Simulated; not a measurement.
# C₈H₉F₅O₂: what the fields show

```xyz
24

C     0.0883    1.9138    1.1370
C    -0.1096    0.5639    0.4639
C    -1.2939    0.5976   -0.5076
C    -1.5120   -0.7733   -1.1656
C    -2.6891   -0.7470   -2.1313
C    -0.2385   -1.2715   -1.8649
C     0.9355   -1.2724   -0.8976
C     1.1768    0.0727   -0.2275
F    -3.8295   -0.3638   -1.5110
F    -2.4770    0.1152   -3.1583
F    -2.9120   -1.9693   -2.6723
F     2.0733   -1.6732   -1.5526
F     0.6935   -2.2174    0.0881
O    -0.6127    2.8929    0.9725
O     1.1583    1.9040    1.9714
H     1.2003    2.8060    2.3579
H    -0.3262   -0.1589    1.2830
H    -2.2096    0.9206    0.0226
H    -1.1029    1.3600   -1.2920
H    -1.7883   -1.5123   -0.3832
H    -0.3700   -2.2974   -2.2598
H     0.0128   -0.6071   -2.7163
H     1.4960    0.7934   -1.0084
H     2.0059   -0.0358    0.4973
```

Geometry: PBE-D3(BJ)/def2-SVP.

All numbers below come from isolated molecule in a Gaussian basis; Kohn-Sham density functional theory, functional PBE0.

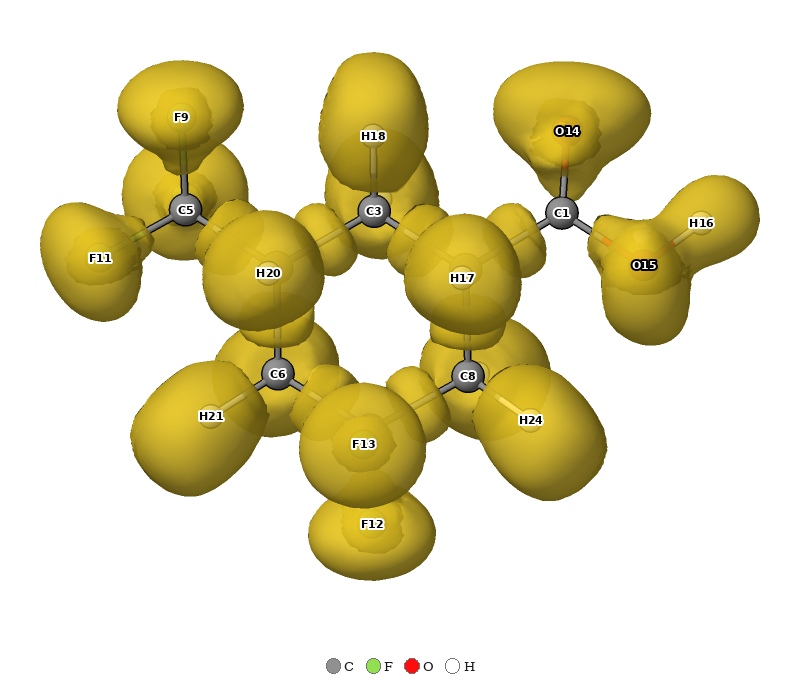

Figure 1. Isosurface of the ELF at 0.75 (yellow), seen across its widest extent. Core shells and regions of very low density are left out.

Where are the electrons localised?

The surface consists of eight regions between bonded C–C atoms (shared pairs), eight regions around hydrogen nuclei, five regions on F in which the atom's valence shell and bonds are merged, one region on O in which the atom's valence shell and bonds are merged and one joined region spread over several atoms (H, O), in which their bonds and any lone pairs are merged. Profiles from the grid: C–O (1.22 Å): the ELF peaks at about 0.85 between the atoms: a multiple bond. C–F (1.35 Å): the ELF peaks at about 0.85 between the atoms: a shared but strongly polarised pair.

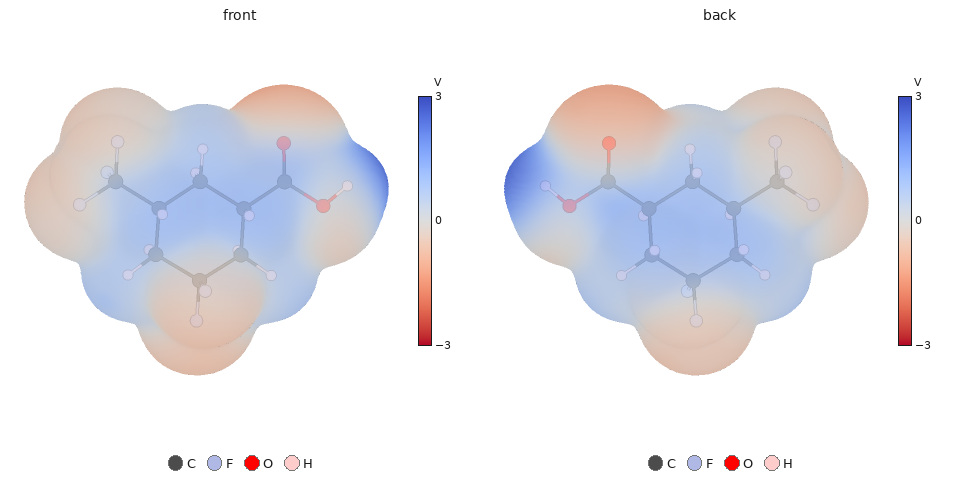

Figure 2. The molecular electrostatic potential painted on the density surface at 0.001 e/bohr³, seen from the front and from behind; the colour scale runs from red (negative) to blue (positive).

Where is the surface potential most negative and most positive?

The most negative region (about −1.1 V) lies over O14, the most positive (about +2.4 V) over H16. O14 is a likely acceptor of a hydrogen bond.

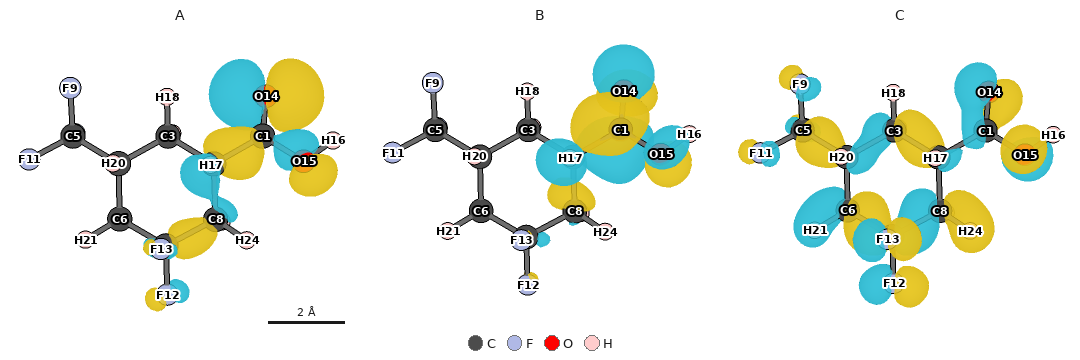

Figure 3. Three frontier orbitals at ±0.1 Å⁻³ᐟ² (yellow and cyan are the two phases), in no order.

Which picture is the HOMO−1, the HOMO and the LUMO?

C is the HOMO−1 (−9.82 eV). Its weight (Hirshfeld) is mainly on C7 (about 10 %), C6 (about 10 %), C8 (about 10 %), O15 (about 10 %), O14 (about 10 %) and F12 (about 10 %). A is the HOMO (−8.67 eV). Its weight (Hirshfeld) is mainly on O14 (about 60 %), C1 (about 10 %), O15 (about 10 %) and C2 (about 10 %). B is the LUMO (−0.62 eV). Its weight (Hirshfeld) is mainly on C1 (about 40 %), O14 (about 25 %), O15 (about 10 %) and C2 (about 5 %); π-antibonding (π*) across C1–O14.

What is the HOMO–LUMO gap?

8.05 eV between the orbital energies.

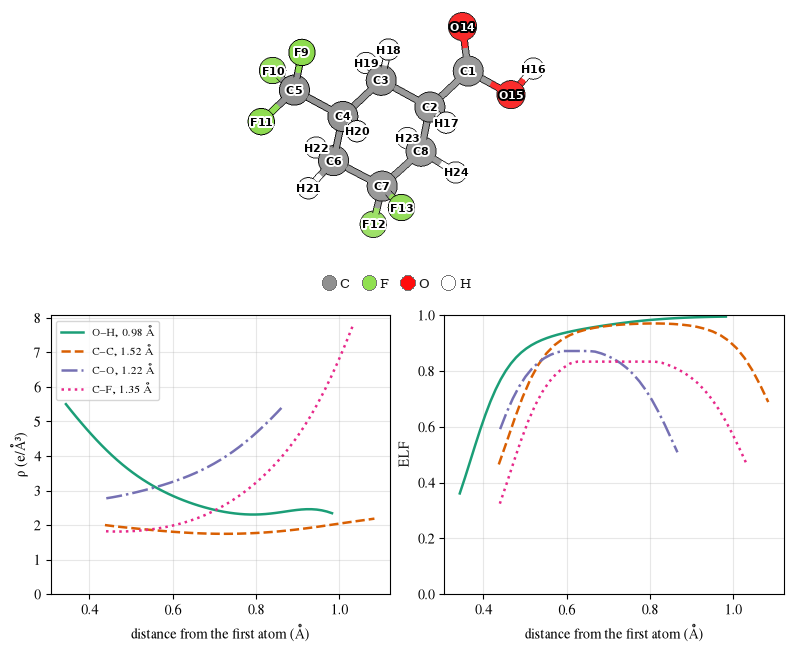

Figure 4. Total electron density and electron localisation function along straight lines between neighbouring atoms. The curves leave out the atomic cores. The structure is drawn too.

What kind of bonding do the profiles show?

O–H (0.98 Å): ρ is about 3.6 e/Å³ halfway; the ELF climbs to about 1 towards the hydrogen, as it does in any bond to H: a covalent bond by its length.
C–C (1.52 Å): ρ at the midpoint is about 1.8 e/Å³; the ELF peaks at about 1 between the atoms; a shared electron pair.
C–O (1.22 Å): ρ is about 3.3 e/Å³ halfway; the ELF peaks at about 0.85 between the atoms: a multiple bond.
C–F (1.35 Å): the density is about 2.3 e/Å³ at the midpoint, with its minimum of 1.8 e/Å³ about 0.5 Å from C; the ELF peaks at about 0.85 between the atoms; a polar covalent bond.

The run behind this (24 atoms in its input) took 10 s on 8 threads of Intel Xeon 6975P-C (Granite Rapids). The command was `dft run input.yaml --threads 8 --pin off --max-ram 13920MiB --events-out events.jsonl --progress --plain --runs-dir runs`. The host was shared with other jobs. The program was a development build.
